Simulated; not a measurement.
**Run report: YMnHg2I2, density-of-states calculation**

System: YMnHg2I2 (interface cell, 6 atoms in the cell).
Method: DFT with r2SCAN, PAW plane waves, spin-polarised.

The structure is a generated stack of layers. Figures and captions count atoms from 1; the log counts them from 0 in places.

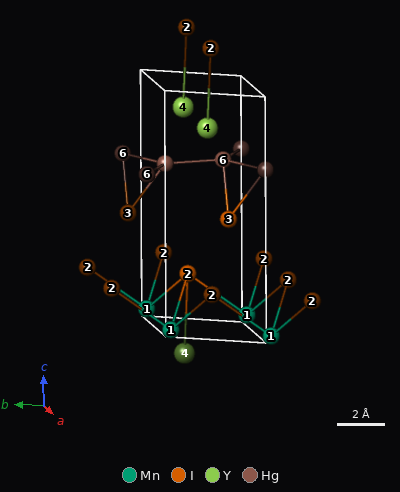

Fig. 1: The structure (ball-and-stick view of the cell of the calculation, seen slightly off an axis; neighbours outside the cell are drawn fainter; atoms are numbered from 1 in the order of the input).

The input
```yaml
crystal:
  lattice:
    - [4.490578, 0.095925, -0.049419]
    - [-2.328361, -3.875245, 0.007825]
    - [-0.119067, 0.046973, 10.668361]
  atoms:
    - { symbol: Mn, position: [0.061312, 0.964599, 0.034393] }
    - { symbol: I, position: [0.373096, 0.627317, 0.212328] }
    - { symbol: I, position: [0.700991, 0.297738, 0.469259] }
    - { symbol: "Y", position: [0.007217, 0.57727, 0.858978] }
    - { symbol: Hg, position: [0.639789, 0.912737, 0.675008] }
    - { symbol: Hg, position: [0.346654, 0.263752, 0.682213] }
kpoints:
  mp_grid: { grid: [5, 5, 2], shift: [0.0, 0.5, 0.0] }
magnetization:
  spin_polarized: true
scf:
  occupations: { method: fermi_dirac }
  lower_state_search: "off"
  max_iter: 200
hamiltonian:
  pseudopotentials: { kind: paw }
  xc: r2scan
basis:
  ecutwfc: 500
  fft_grid_basis: typed
output:
  forces: true
  stress: true
  eigenvalues: true
  bader: true
  populations: true
  elf: true
  write_potential: true
  volumetric_format: npy
  dos:
    e_range: [-12, 8]
    de: 0.05
    projected: { site_lists: { Hg: [Hg], I: [I], Mn: [Mn], "Y": ["Y"] } }
checkpoint:
  read: saved_state
```

Machine: 2 threads of an x86-64 CPU, shared host.

Output
```
Engine: dft, x86_64-unknown-linux-gnu
Pseudopotentials: kind: paw
Pseudopotential: Mn, paw, valence charge 15, recommended cutoff 500 eV (meta_gga), Mn.paw
Pseudopotential: I, paw, valence charge 17, recommended cutoff 500 eV (meta_gga), I.paw
Pseudopotential: Y, paw, valence charge 11, recommended cutoff 500 eV (meta_gga), Y.paw
Pseudopotential: Hg, paw, valence charge 20, recommended cutoff 500 eV (meta_gga), Hg.paw
Functional definition: r2SCAN
  parameter k0 = 0.174
  parameter k1 = 0.065
  parameter a1 = 4.9479
  exchange = r2scan_x(k0 = k0, k1 = k1, a1 = a1)
  correlation = r2scan_c
Crystal: 6 atoms, lattice volume = 183.243 Å³
Basis set: ecut = 500 eV, 4641 PW (Γ), exchange–correlation on 144×144×320 points (64 copies of the dense FFT grid, shifted against one another)
Bands: 60, of which v1, the nominal top of the filled ones, is band 50 counted from 1 (49 counted from 0)
Symmetry: 1 space group operations
Space group: P1 (ITA 1), of the structure as read, at distance tolerance 5.7e-5 Å
k-points: 26 of 50 (time reversal used)
Non-local potential: Mn, projectors of the file, l = 0: 3, l = 1: 2, l = 2: 3, l = 3: 1
Non-local potential: I, projectors of the file, l = 0: 2, l = 1: 2, l = 2: 2, l = 3: 2
Non-local potential: Y, projectors of the file, l = 0: 3, l = 1: 2, l = 2: 2, l = 3: 1
Non-local potential: Hg, projectors of the file, l = 0: 3, l = 1: 2, l = 2: 2, l = 3: 1
PAW form: soft (Blöchl's): semilocal exchange-correlation on the pseudo side does not see the compensation charge
PAW frozen core: Mn, regenerated for the run's functional (the file was generated under x = pbe(κ = 0.804, μ = 0.2195149727645171), c = pbe(β = 0.06672455060314922))
PAW frozen core: I, regenerated for the run's functional (the file was generated under x = pbe(κ = 0.804, μ = 0.2195149727645171), c = pbe(β = 0.06672455060314922))
PAW frozen core: Y, regenerated for the run's functional (the file was generated under x = pbe(κ = 0.804, μ = 0.2195149727645171), c = pbe(β = 0.06672455060314922))
PAW frozen core: Hg, regenerated for the run's functional (the file was generated under x = pbe(κ = 0.804, μ = 0.2195149727645171), c = pbe(β = 0.06672455060314922))
PAW one-centre angular grid: Mn, 590 points (default); XC on 160 Gauss nodes
PAW one-centre angular grid: I, 590 points (default); XC on 160 Gauss nodes
PAW one-centre angular grid: Y, 590 points (default); XC on 160 Gauss nodes
PAW one-centre angular grid: Hg, 590 points (default); XC on 160 Gauss nodes
Initial density: read from a saved state, or passed on in memory by an earlier SCF of this step, an earlier step, the calling program or the single point that the run made first
Initial wavefunctions: pseudopotential atomic-orbital guess
Functional: x = r2scan, c = r2scan; τ floored in thin density (d = 2e-4 eV/Å³)
iter 1 solved again at ethr=5.40e-6 eV; its pass at ethr=3.10e-3 eV (dr2=5.40e-3 eV) is discarded
SCF iter   1: F=-50473.968814 eV  HF=-50473.835743 eV  |F-HF|=1.33e-1  |Δ(HF+E_count)|=         —  Δρ=2.95e-3 (↑2.15e-3 ↓2.95e-3)  dr2=4.23e-3  dr2_τ=1.67e-2  dr2_m=8.09e-3  M=4.074 μB ∫|m|=5.211 μB  β_m=0.30  ethr=5.40e-6  ⟨swp⟩=3.1  Hψ=18229  notcnv=0
preconditioner: auto → Kerker (q_TF=auto, 2.466 Å⁻¹)  [metal: Δε(μ)=0.015 eV  Ē_g=8.753 eV  σ=0.100 eV  W_gap=0.04  n_scr=50 (ndim 8)  ℏωp=19.0 eV  f_vac=0.070  D(μ)=3.38/eV (n_scr^D=24)]
spin=Collinear: Kerker preconditioning applied to the charge; magnetization (m = ρ↑ − ρ↓) channel mixes plain (no charge-response kernel on spin).
SCF iter   2: F=-50474.003019 eV  HF=-50473.911260 eV  |F-HF|=9.18e-2  |Δ(HF+E_count)|=   7.55e-2  Δρ=2.08e-3 (↑1.53e-3 ↓2.08e-3)  dr2=8.85e-4  dr2_τ=1.52e-3  dr2_m=4.10e-3  M=4.079 μB ∫|m|=5.212 μB  β_m=0.54  ethr=4.23e-6  ⟨swp⟩=3.1  Hψ=7002  notcnv=0
SCF iter   3: F=-50474.010258 eV  HF=-50473.993090 eV  |F-HF|=1.72e-2  |Δ(HF+E_count)|=   8.18e-2  Δρ=7.87e-4 (↑5.81e-4 ↓7.87e-4)  dr2=1.95e-4  dr2_τ=2.08e-4  dr2_m=5.71e-4  M=4.075 μB ∫|m|=5.215 μB  β_m=0.70  ethr=8.85e-7  ⟨swp⟩=2.5  Hψ=6584  notcnv=0
SCF iter   4: F=-50474.011862 eV  HF=-50474.011788 eV  |F-HF|=7.42e-5  |Δ(HF+E_count)|=   1.87e-2  Δρ=1.75e-4 (↑1.30e-4 ↓1.75e-4)  dr2=1.50e-4  dr2_τ=1.15e-6  dr2_m=6.43e-6  M=4.074 μB ∫|m|=5.218 μB  β_m=0.60  ethr=1.95e-7  ⟨swp⟩=2.8  Hψ=6598  notcnv=0
SCF iter   5: F=-50474.011906 eV  HF=-50474.011918 eV  |F-HF|=1.22e-5  |Δ(HF+E_count)|=   1.31e-4  Δρ=7.63e-5 (↑5.10e-5 ↓7.63e-5)  dr2=1.03e-4  dr2_τ=2.09e-7  dr2_m=2.49e-6  M=4.072 μB ∫|m|=5.216 μB  β_m=0.70  ethr=1.50e-7  ⟨swp⟩=2.0  Hψ=5497  notcnv=0
SCF iter   6: F=-50474.011953 eV  HF=-50474.011981 eV  |F-HF|=2.81e-5  |Δ(HF+E_count)|=   6.30e-5  Δρ=4.16e-5 (↑3.55e-5 ↓4.16e-5)  dr2=4.65e-5  dr2_τ=5.41e-8  dr2_m=6.88e-7  M=4.072 μB ∫|m|=5.216 μB  β_m=0.85  ethr=1.03e-7  ⟨swp⟩=2.0  Hψ=4244  notcnv=0
SCF iter   7: F=-50474.011905 eV  HF=-50474.011907 eV  |F-HF|=1.38e-6  |Δ(HF+E_count)|=   7.45e-5  Δρ=2.30e-5 (↑1.33e-5 ↓2.30e-5)  dr2=4.71e-6  dr2_τ=1.08e-8  dr2_m=3.32e-7  M=4.072 μB ∫|m|=5.217 μB  β_m=0.92  ethr=4.65e-8  ⟨swp⟩=2.0  Hψ=3683  notcnv=0
SCF iter   8: F=-50474.011908 eV  HF=-50474.011909 eV  |F-HF|=1.06e-6  |Δ(HF+E_count)|=   1.90e-6  Δρ=2.10e-5 (↑1.18e-5 ↓2.10e-5)  dr2=2.46e-6  dr2_τ=8.13e-9  dr2_m=1.18e-7  M=4.073 μB ∫|m|=5.217 μB  β_m=0.96  ethr=4.71e-9  ⟨swp⟩=2.0  Hψ=5451  notcnv=0
SCF iter   9: F=-50474.011910 eV  HF=-50474.011910 eV  |F-HF|=6.67e-8  |Δ(HF+E_count)|=   8.66e-7  Δρ=8.13e-6 (↑2.77e-6 ↓8.13e-6)  dr2=3.34e-7  dr2_τ=1.17e-9  dr2_m=2.82e-8  M=4.072 μB ∫|m|=5.217 μB  β_m=0.98  ethr=2.46e-9  ⟨swp⟩=2.0  Hψ=5470  notcnv=0
SCF iter  10: F=-50474.011910 eV  HF=-50474.011910 eV  |F-HF|=4.87e-8  |Δ(HF+E_count)|=   5.52e-7  Δρ=4.82e-6 (↑1.56e-6 ↓4.82e-6)  dr2=5.88e-8  dr2_τ=5.22e-10  dr2_m=1.03e-8  M=4.072 μB ∫|m|=5.217 μB  ethr=1.00e-10  ⟨swp⟩=8.5  Hψ=23342  notcnv=0
SCF 1 converged in 10 iterations: F = -50474.011910 eV  dr2 = 5.88e-8
  greatest PAW one-centre occupation: 1.005 electrons in one spin orbital (limit 2), on the Mn atom at site 0 (counted from 0), in its partial waves of l = 1
```

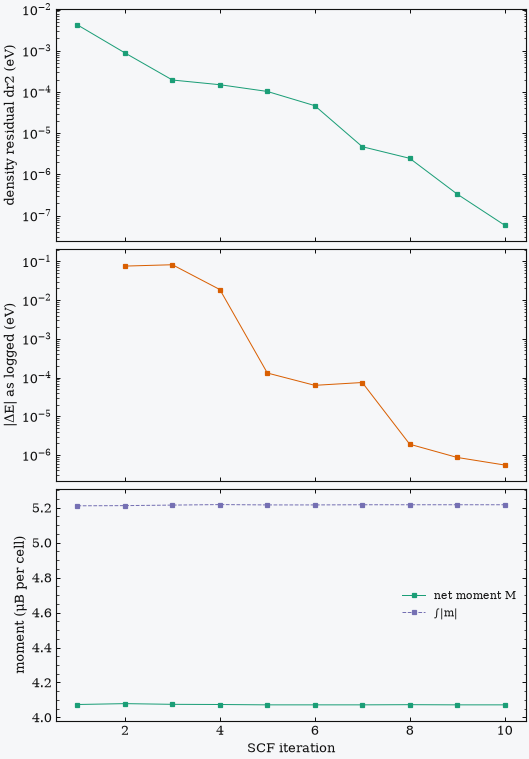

Fig. 2: Convergence of the self-consistent field: density residual dr2, size of the energy change and magnetic moment against the SCF iteration. The residual falls at every step. The net moment stays at 4.1 μB per cell.

```
SCF converged after 10 iterations
Magnetization: 4.0724 μB (52.0362 up, 47.9638 down)
Absolute magnetization: 5.2221 μB (∫|ρ↑−ρ↓|, with the PAW one-centre terms)
Spin contamination: 0.6115 ħ² per cell (⟨S²⟩ above its minimum at these occupations)
Per-site moments (μB) at R_I (Å): [(4.06307187923733, 1.0253288880101712), (0.05308201104856843, 1.3039322589743838), (-0.0022700723541736138, 1.1230257973923898), (-0.13391812531687267, 1.0253288880101712), (-0.008419879561219049, 1.0296952357840532), (-0.0047278884369629836, 1.0296952357840532)]
Free energy (F): -50474.011910 eV
Harris-Foulkes:  -50474.011910 eV  (|F-HF|=4.87e-8)
Internal energy: -50473.907170 eV  (E = F + TS)
E sigma→0 (E₀):  -50473.959540 eV
Entropy (-TS):   -0.104740 eV (-17.457 meV/atom)
Fermi energy:    9.568905 eV
--- Per-component energies (eV) ---
  E_band       = -2236.434188
  E_kinetic    = 2198.308783
  E_local      = -16158.701557  (includes V_loc(G=0)·N_el)
  E_nonlocal   = 266.828829
  E_hartree    = 7384.439649
  E_xc         = -936.686301
  E_vxc        = -1244.387454  (∫ρ·V_xc dr)
  E_paw        = -33777.006110  (= ΣΔE_a)
  E_vpaw       = -2147.668307  (= ΣTr[D̂ρ^β])
  E_aug_tail   = 0.000703  (compensation charges beyond the density's cutoff)
  E_vtau       = 80.296599  (kinetic-family band-sum trace: ∫τ·v_τ [+ j·A + Jᵃ·Aᵃ] dr)
  E_ewald      = -9450.502421
  E_core_change = -0.588746  (= ΣΔE_core)
  E_smearing   = -0.104740  (= −TS)
  E_closure    = -0.000000  (closes the sum)
  Σ components = -50474.011910   (vs F -50474.011910, Δ=0.00e0)
--- Forces (eV/Å), atoms counted from 1 ---
  atom   1  Mn    -0.68668739    -1.67960632     2.88518226
  atom   2  I     -0.23078126     0.04588531    -1.53612373
  atom   3  I      0.40512211    -0.72728669    -2.05908545
  atom   4  Y      0.92407915     1.47610171    -1.43265076
  atom   5  Hg     1.23967879    -0.22702774     0.92021590
  atom   6  Hg    -1.65159516     1.11185887     1.22239358
  max |Σ_I F_I| component: 1.84e-4 eV/Å
--- Stress (GPa, compression-positive) ---
        4.973794       2.895432      -2.890433
        2.895456      10.189832      -1.795531
       -2.890458      -1.795526       7.865311
  P = ⅓ Tr σ = 7.6763 GPa (76.763 kbar)
--- Band table (eV; the first three rows and the last of 52) ---
  k-point 0 ↑: bands = ["-108.7978", "-108.7691", "-75.9769", "-56.8372", "-56.7136", "-56.5690", "-56.5580", "-56.5317", "-56.5184", "-43.6189", "-43.4889", "-43.3016", "-36.8788", "-36.8630", "-36.8036", "-36.7199", "-36.7151", "-36.6528", "-36.6448", "-36.6316", "-36.5959", "-36.5942", "-35.0745", "-14.5045", "-14.4147", "-14.3464", "-4.5941", "-3.6934", "-0.7520", "0.2984", "0.4214", "0.4916", "0.7635", "1.2208", "1.4647", "1.8461", "1.9439", "2.0402", "2.2722", "5.0706", "5.4486", "5.6957", "5.7788", "5.8437", "6.0633", "6.2264", "7.1024", "7.3366", "7.7298", "7.8793", "9.1041", "10.1558", "10.6359", "10.9387", "11.8574", "12.0378", "12.8314", "13.0751", "13.6151", "14.4593"]
  k-point 1 ↑: bands = ["-108.7978", "-108.7691", "-75.9769", "-56.8372", "-56.7136", "-56.5690", "-56.5580", "-56.5317", "-56.5184", "-43.6189", "-43.4889", "-43.3016", "-36.8788", "-36.8630", "-36.8036", "-36.7199", "-36.7151", "-36.6528", "-36.6448", "-36.6316", "-36.5959", "-36.5942", "-35.0745", "-14.5045", "-14.4147", "-14.3464", "-4.5908", "-3.6998", "-0.7487", "0.2979", "0.4226", "0.4914", "0.7632", "1.2211", "1.4657", "1.8647", "1.9552", "2.0430", "2.2715", "4.7959", "5.4824", "5.5927", "5.7265", "5.8748", "6.0599", "6.8271", "7.1738", "7.2975", "7.7944", "7.8658", "8.5146", "10.1945", "10.6930", "11.1041", "11.8149", "12.0177", "12.9361", "13.2010", "13.6238", "14.3589"]
  k-point 2 ↑: bands = ["-108.7936", "-108.7733", "-75.9769", "-56.8046", "-56.7302", "-56.5684", "-56.5591", "-56.5375", "-56.5286", "-43.6191", "-43.4890", "-43.3016", "-36.8788", "-36.8630", "-36.8035", "-36.7199", "-36.7149", "-36.6528", "-36.6448", "-36.6316", "-36.5959", "-36.5941", "-35.0732", "-14.4996", "-14.4227", "-14.3754", "-4.4040", "-3.5816", "-0.6839", "-0.1379", "0.2470", "0.4461", "0.6834", "1.6097", "1.8021", "2.0570", "2.1300", "2.3300", "2.6306", "5.1892", "5.2655", "5.6756", "5.7445", "5.8052", "5.9619", "6.0300", "6.7110", "6.8830", "7.2604", "7.6602", "8.1630", "8.7678", "10.1397", "10.9854", "11.3038", "12.0249", "12.5633", "13.2902", "13.7571", "14.0223"]
  k-point 25 ↓: bands = ["-108.8016", "-108.7787", "-70.2538", "-56.8508", "-56.6811", "-56.6025", "-56.5694", "-56.5380", "-56.5198", "-37.9356", "-37.6960", "-37.6553", "-36.8778", "-36.8616", "-36.8049", "-36.7217", "-36.7174", "-36.6399", "-36.6317", "-36.6191", "-36.5856", "-36.5831", "-35.2081", "-14.7162", "-14.6299", "-14.5385", "-4.3498", "-3.4770", "-0.4858", "-0.2330", "0.2296", "0.3129", "0.8962", "1.4840", "1.6907", "1.9327", "2.1840", "2.3892", "2.9099", "5.2362", "5.7008", "6.2941", "6.4686", "6.7408", "7.3403", "8.0010", "8.7674", "9.2677", "9.5586", "10.3231", "10.6250", "11.0948", "11.5511", "11.9001", "12.1236", "12.5975", "12.7598", "13.4372", "13.7980", "14.4460"]
--- Löwdin populations: 6 sites ---
  site symbol       q [e]    m [muB]
     0     Mn     14.3150     4.5382
     1      I     17.4250     0.0866
     2      I     17.4286     0.0036
     3      Y     11.2989    -0.5149
     4     Hg     19.2663     0.0067
     5     Hg     19.2628     0.0158
  spilling = 0.010033 (of n_electrons = 100.000000)
--- Bader charges: 6 sites ---
  site symbol  charge [e]  shift [e]    m [muB]
     0     Mn     -0.0196     0.0002     4.4211
     1      I     -0.5903     0.0000     0.0924
     2      I     -0.2216     0.0006    -0.0054
     3      Y      1.4435     0.0002    -0.2903
     4     Hg     -0.2828     0.0004    -0.0776
     5     Hg     -0.3293     0.0002    -0.0678
  estimated error of the sums over rays = 8.1e-4 e
```

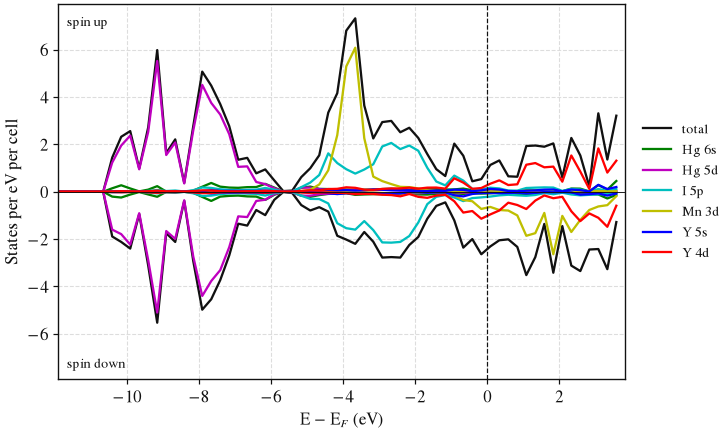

Fig. 3: Density of states (projected on Löwdin-orthogonalised atomic shells), with energies from the Fermi level. There are states at the Fermi level: a metal at this level of theory.

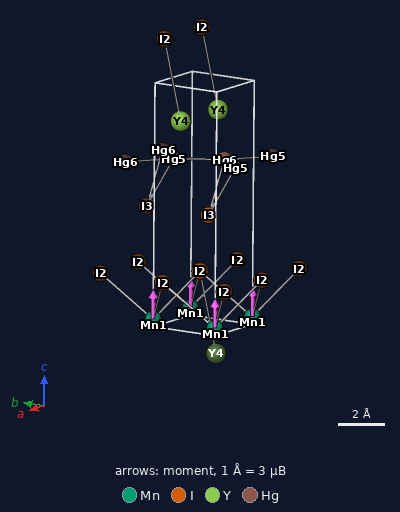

Fig. 4: Magnetic moments of the sites as pink arrows (ball-and-stick view of the cell of the calculation, seen slightly off an axis; neighbours outside the cell are drawn fainter; atoms are numbered from 1 in the order of the input); small moments hardly show. The run is collinear, so the axis drawn is arbitrary. Site moments: Mn1 (4.06 μB); Y4 (−0.13 μB); I2 (0.05 μB). They are counted near the atoms and needn't add up to the moment of the cell.

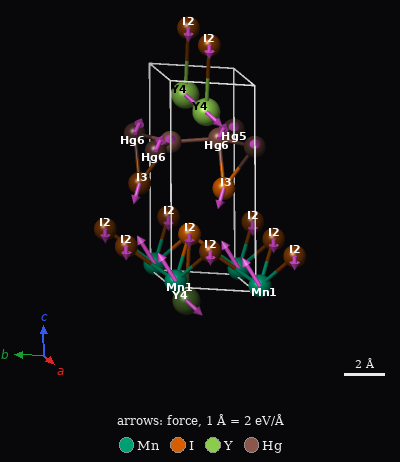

Fig. 5: Forces on the atoms as pink arrows (ball-and-stick view of the cell of the calculation, seen slightly off an axis; neighbours outside the cell are drawn fainter; atoms are numbered from 1 in the order of the input). The largest act on Mn1 (3.41 eV/Å); Hg6 (2.34 eV/Å); Y4 (2.26 eV/Å); I3 (2.22 eV/Å), among others. The geometry is not a stationary point of this energy.

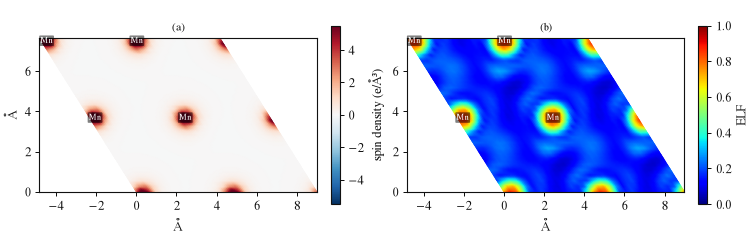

Fig. 6: (a) spin density; (b) electron localisation function on the plane of lattice vectors 1 and 2 of the input at fractional height 0.034 along vector 3, 2 × 2 cells, interpolated from points about 0.3 Å apart. The plane passes within 0.2 Å of Mn sites. The fields are smooth PAW fields, not the true ones close to the nuclei.

Results in brief

| quantity | value |
| --- | --- |
| outcome | converged |
| electrons treated | 100 |
| free energy | −50474.0119 eV |
| Fermi energy | 9.569 eV |
| net moment of the cell | 4.07 μB |
| integrated absolute moment | 5.22 μB |
| electronic character | metal |
| largest force (length of the vector) | 3.408 eV/Å |
| wall time | 86 s (CPU time 3 min) |
| peak memory | 1.2 GiB |

Notes

Spin–orbit coupling is left out, which matters for Hg.
